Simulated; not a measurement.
**Single-point calculation of AlCu₃**

The run: single-point calculation of AlCu₃ (8 atoms in the cell). Method and program: DFT PBE, scalar-relativistic, plane waves, PAW, no spin polarisation.

The structure was made by a generator, so it may or may not be a known phase. Figures and captions count atoms from 1; the log counts them from 0 in places.

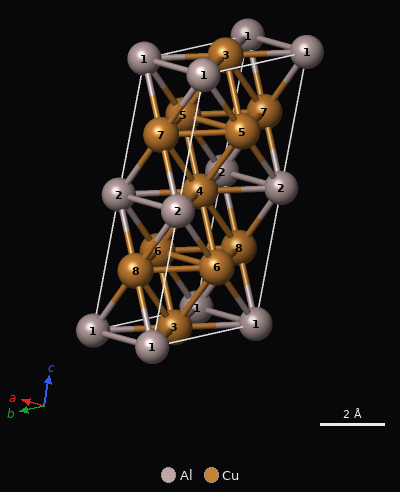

Fig. 1: The structure (ball-and-stick view of the cell of the calculation, seen at an oblique angle; atoms are numbered from 1 in the order of the input). An atom can appear more than once, as a periodic image. Near neighbours in the periodic cell (some may lie outside the picture): Al has 2 Al at 2.77 Å and 10 Cu at 2.57 to 2.66 Å; Cu has 4 Al at 2.57 Å and 8 Cu at 2.57 to 2.77 Å; Cu has 2 Al at 2.66 Å and 10 Cu at 2.57 to 2.77 Å.

Input file:
```yaml
crystal:
  lattice:
    - [0.0, 0.0, -2.7653030475]
    - [-2.6618825743, -3.4292830155, 0.0]
    - [-5.3237651485, 6.8585660309, 0.0]
  atoms:
    - { symbol: Al, position: [1.0, 1.0, 1.0] }
    - { symbol: Al, position: [1.0, 1.0, 0.5] }
    - { symbol: Cu, position: [0.5, 0.5, 1.0] }
    - { symbol: Cu, position: [0.5, 0.5, 0.5] }
    - { symbol: Cu, position: [1.0, 0.5, 0.75] }
    - { symbol: Cu, position: [1.0, 0.5, 0.25] }
    - { symbol: Cu, position: [0.5, 1.0, 0.75] }
    - { symbol: Cu, position: [0.5, 1.0, 0.25] }
basis:
  ecutwfc: 420
kpoints:
  mp_grid: { grid: [8, 6, 4] }
hamiltonian:
  xc: pbe
scf:
  occupations: { method: gaussian, width: 0.2 }
  lower_state_search: "off"
output:
  forces: true
  stress: true
  eigenvalues: true
```

Machine: 1 thread of Intel Xeon (Granite Rapids), 32 GiB of memory available, shared host.

Launch command:
```bash
dft run input.yaml --threads 1 --pin off --max-ram 2560MiB --backend cpu --events-out ev --progress --plain --runs-dir out
```

Log:
```
Engine: dft, x86_64-unknown-linux-gnu
Pseudopotentials: kind: paw
Pseudopotential: Al, paw, valence charge 3, recommended cutoff 420 eV (normal), Al.paw
Pseudopotential: Cu, paw, valence charge 19, recommended cutoff 420 eV (normal), Cu.paw
Functional definition: PBE
  parameter kappa = 0.804
  parameter beta = 0.06672455060314922
  exchange = pbe_x(kappa = kappa, mu = beta*pi^2/3)
  correlation = pbe_c(beta = beta)
Crystal: 8 atoms, lattice volume = 100.971 Å³
Basis set: ecut = 420 eV, 2015 PW (Γ), exchange–correlation on 40×60×120 points (8 copies of the dense FFT grid, shifted against one another)
Bands: 72, of which v1, the nominal top of the filled ones, is band 60 counted from 1 (59 counted from 0)
Symmetry: 8 space group operations
Space group: Cmmm (ITA 65), of the structure as read, at distance tolerance 4.7e-5 Å
k-points: 70 of 192
Non-local potential: Al, projectors of the file, l = 0: 2, l = 1: 2, l = 2: 1
Non-local potential: Cu, projectors of the file, l = 0: 3, l = 1: 2, l = 2: 3, l = 3: 1
PAW form: soft (Blöchl's): semilocal exchange-correlation on the pseudo side does not see the compensation charge
PAW one-centre angular grid: Al, 110 points (default); XC on 64 Gauss nodes
PAW one-centre angular grid: Cu, 590 points (default); XC on 64 Gauss nodes
Initial density: superposition of atomic densities (neutral atoms: chi_scale 0, normalization atom), corrected by the library's trained network
Initial wavefunctions: pseudopotential atomic-orbital guess
Functional: x = pbe(κ = 0.804, μ = 0.2195149727645171), c = pbe(β = 0.06672455060314922)
SCF iter   1: F=—  HF=-40827.178412 eV  |F-HF|=—  |Δ(HF+E_count)|=         —  Δρ=2.94e-3  dr2=5.38e-3  ethr=1.77e-3  ⟨swp⟩=5.2  Hψ=17724  notcnv=0  defer=12
preconditioner: auto → Kerker (q_TF=auto, 2.808 Å⁻¹)  [metal: Δε(μ)=0.009 eV  Ē_g=8.536 eV  σ=0.200 eV  W_gap=0.02  n_scr=36 (ndim 8)  ℏωp=31.4 eV  f_vac=0.000  D(μ)=2.87/eV (n_scr^D=14)]
SCF iter   2: F=—  HF=-40827.177782 eV  |F-HF|=—  |Δ(HF+E_count)|=   6.30e-4  Δρ=9.56e-4  dr2=1.07e-3  ethr=4.48e-6  ⟨swp⟩=2.2  Hψ=8139  notcnv=0  defer=12
SCF iter   3: F=—  HF=-40827.177621 eV  |F-HF|=—  |Δ(HF+E_count)|=   1.62e-4  Δρ=6.75e-4  dr2=5.23e-4  ethr=8.88e-7  ⟨swp⟩=2.1  Hψ=6877  notcnv=0  defer=12
SCF iter   4: F=—  HF=-40827.177495 eV  |F-HF|=—  |Δ(HF+E_count)|=   1.25e-4  Δρ=1.92e-4  dr2=5.79e-5  ethr=4.36e-7  ⟨swp⟩=2.1  Hψ=7012  notcnv=0  defer=12
SCF iter   5: F=—  HF=-40827.177692 eV  |F-HF|=—  |Δ(HF+E_count)|=   1.96e-4  Δρ=1.52e-4  dr2=1.98e-5  ethr=4.82e-8  ⟨swp⟩=2.0  Hψ=7195  notcnv=0  defer=12
SCF iter   6: F=—  HF=-40827.177688 eV  |F-HF|=—  |Δ(HF+E_count)|=   3.79e-6  Δρ=5.99e-5  dr2=2.80e-6  ethr=1.65e-8  ⟨swp⟩=2.0  Hψ=6915  notcnv=0  defer=12
SCF iter   7: F=—  HF=-40827.177688 eV  |F-HF|=—  |Δ(HF+E_count)|=   1.01e-7  Δρ=9.62e-6  dr2=1.13e-7  ethr=2.34e-9  ⟨swp⟩=2.0  Hψ=6972  notcnv=0  defer=12
SCF iter   8: F=-40827.177688 eV  HF=-40827.177688 eV  |F-HF|=1.76e-8  |Δ(HF+E_count)|=   1.24e-9  Δρ=3.73e-6  dr2=1.47e-8  ethr=8.33e-11  ⟨swp⟩=7.8  Hψ=20353  notcnv=0
SCF 1 converged in 8 iterations: F = -40827.177688 eV  dr2 = 1.47e-8
  greatest PAW one-centre occupation: 1.000 electrons in one spin orbital (limit 2), on the Cu atom at site 5 (counted from 0), in its partial waves of l = 0
SCF converged after 8 iterations
Free energy (F): -40827.177688 eV
Harris-Foulkes:  -40827.177688 eV  (|F-HF|=1.76e-8)
Internal energy: -40827.120148 eV  (E = F + TS)
E sigma→0 (E₀):  -40827.148918 eV
Entropy (-TS):   -0.057539 eV (-7.192 meV/atom)
Fermi energy:    14.526124 eV
--- Per-component energies (eV) ---
  E_band       = -2392.815570
  E_kinetic    = 1846.593515
  E_local      = -28705.361768  (includes V_loc(G=0)·N_el)
  E_nonlocal   = 2354.714638
  E_hartree    = 12788.894877
  E_xc         = -618.514129
  E_vxc        = -753.622299  (∫ρ·V_xc dr)
  E_paw        = -10908.946301  (= ΣΔE_a)
  E_vpaw       = -2712.936788  (= ΣTr[D̂ρ^β])
  E_aug_tail   = 0.001454  (compensation charges beyond the density's cutoff)
  E_ewald      = -17584.502434
  E_smearing   = -0.057539  (= −TS)
  E_closure    = 0.000000  (closes the sum)
  Σ components = -40827.177688   (vs F -40827.177688, Δ=0.00e0)
--- Forces (eV/Å), atoms counted from 1 ---
  atom   1  Al     0.00000000     0.00000000    -0.00000000
  atom   2  Al     0.00000000     0.00000000     0.00000000
  atom   3  Cu    -0.00000000     0.00000000     0.00000000
  atom   4  Cu    -0.00000000     0.00000000     0.00000000
  atom   5  Cu     0.00000000     0.00000000     0.00000000
  atom   6  Cu     0.00000000     0.00000000     0.00000000
  atom   7  Cu     0.00000000     0.00000000     0.00000000
  atom   8  Cu     0.00000000     0.00000000     0.00000000
  max |Σ_I F_I| component: 1.01e-28 eV/Å
--- Stress (GPa, compression-positive) ---
       -0.560147      -0.052517       0.000000
       -0.052517      -0.748394       0.000000
        0.000000       0.000000       1.502454
  P = ⅓ Tr σ = 0.0646 GPa (0.646 kbar)
--- Band table (eV; the first three rows and the last of 70) ---
  k-point 0: bands = ["-98.5327", "-98.5319", "-98.5304", "-98.5297", "-98.1728", "-98.1727", "-56.0041", "-55.9970", "-55.9967", "-55.9905", "-55.8732", "-55.8713", "-55.8713", "-55.8697", "-55.8308", "-55.8214", "-55.8125", "-55.8069", "-55.6074", "-55.6050", "-55.5268", "-55.5244", "-55.4827", "-55.4824", "4.1517", "5.8014", "6.8021", "9.1669", "9.7640", "9.8562", "9.9087", "10.2206", "10.2375", "10.3503", "10.7733", "10.9083", "10.9854", "11.1276", "11.1393", "11.2580", "11.3816", "11.4020", "11.4050", "11.4703", "11.5134", "11.6566", "11.7216", "11.7508", "11.8443", "11.8573", "11.9936", "12.0543", "12.1075", "12.1386", "12.3498", "12.4261", "12.6055", "12.6764", "12.7348", "14.1227", "14.5690", "16.1121", "16.3034", "16.3498", "18.0313", "19.1513", "20.7732", "22.5613", "22.9918", "24.5648", "24.5727", "25.0953"]
  k-point 1: bands = ["-98.5326", "-98.5321", "-98.5303", "-98.5298", "-98.1728", "-98.1727", "-56.0035", "-55.9995", "-55.9943", "-55.9909", "-55.8730", "-55.8720", "-55.8706", "-55.8698", "-55.8297", "-55.8234", "-55.8111", "-55.8074", "-55.6070", "-55.6053", "-55.5265", "-55.5247", "-55.4827", "-55.4824", "4.2846", "5.2866", "7.4827", "9.0829", "9.6923", "9.8343", "9.9173", "10.0653", "10.2335", "10.3653", "10.8135", "10.9889", "11.0165", "11.1161", "11.1610", "11.2973", "11.3315", "11.3732", "11.3849", "11.4097", "11.4843", "11.5411", "11.7337", "11.7386", "11.7731", "11.8390", "11.8809", "11.9381", "12.1212", "12.1894", "12.2340", "12.5645", "12.6781", "12.7095", "12.8654", "13.9329", "14.7217", "15.7266", "16.4656", "17.2637", "17.4509", "20.0837", "21.3072", "21.3761", "22.7304", "23.4343", "23.9608", "24.4518"]
  k-point 2: bands = ["-98.5324", "-98.5324", "-98.5300", "-98.5300", "-98.1727", "-98.1727", "-56.0019", "-56.0019", "-55.9922", "-55.9922", "-55.8726", "-55.8726", "-55.8701", "-55.8701", "-55.8269", "-55.8269", "-55.8089", "-55.8089", "-55.6061", "-55.6061", "-55.5256", "-55.5256", "-55.4825", "-55.4825", "4.6757", "4.6757", "8.4822", "8.4822", "9.7160", "9.7160", "9.9447", "9.9447", "10.2919", "10.2919", "10.9747", "10.9747", "11.0777", "11.0777", "11.1898", "11.1898", "11.2429", "11.2429", "11.4351", "11.4351", "11.4362", "11.4362", "11.7341", "11.7341", "11.7898", "11.7898", "11.8456", "11.8456", "12.1738", "12.1738", "12.4104", "12.4104", "12.6856", "12.6856", "13.4549", "13.4549", "15.1354", "15.1354", "16.8685", "16.8685", "19.1253", "19.1253", "21.6286", "21.6287", "22.7740", "22.7740", "23.2190", "23.2190"]
  k-point 69: bands = ["-98.5309", "-98.5309", "-98.5286", "-98.5286", "-98.1714", "-98.1714", "-56.0006", "-56.0006", "-55.9896", "-55.9896", "-55.8954", "-55.8954", "-55.8929", "-55.8929", "-55.8241", "-55.8241", "-55.8043", "-55.8043", "-55.6064", "-55.6064", "-55.5261", "-55.5261", "-55.5016", "-55.5016", "8.9399", "8.9399", "9.5133", "9.5133", "9.6778", "9.6778", "9.9947", "9.9947", "10.3323", "10.3323", "10.4671", "10.4671", "10.9167", "10.9167", "11.0009", "11.0009", "11.3677", "11.3677", "11.5654", "11.5654", "11.8587", "11.8587", "11.9627", "11.9627", "11.9864", "11.9864", "12.3895", "12.3895", "12.6056", "12.6056", "12.7964", "12.7964", "12.9946", "12.9946", "13.7773", "13.7773", "13.8801", "13.8801", "16.5359", "16.5359", "16.7151", "16.7151", "19.5848", "19.5848", "19.8769", "19.8769", "22.6161", "22.6161"]
```

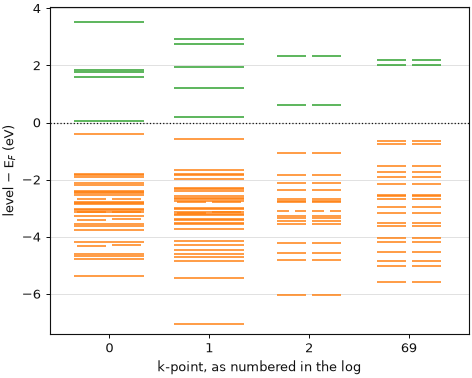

Fig. 2: Kohn–Sham levels near the Fermi level (dotted) at the few k-points that the log prints; levels within 0.02 eV of each other stand side by side. The system is metallic on the full mesh.

Summary:

- outcome: converged
- space group (tolerance 0.01 Å): Cmmm (65)
- electrons treated: 120
- free energy: −40827.1777 eV
- Fermi energy: 14.526 eV
- gap on the k-point mesh: none (metallic)
- pressure: 0.06 GPa
- largest force (length of the vector): under 0.001 eV/Å
- wall time: 15 s
- peak memory: 0.64 GiB
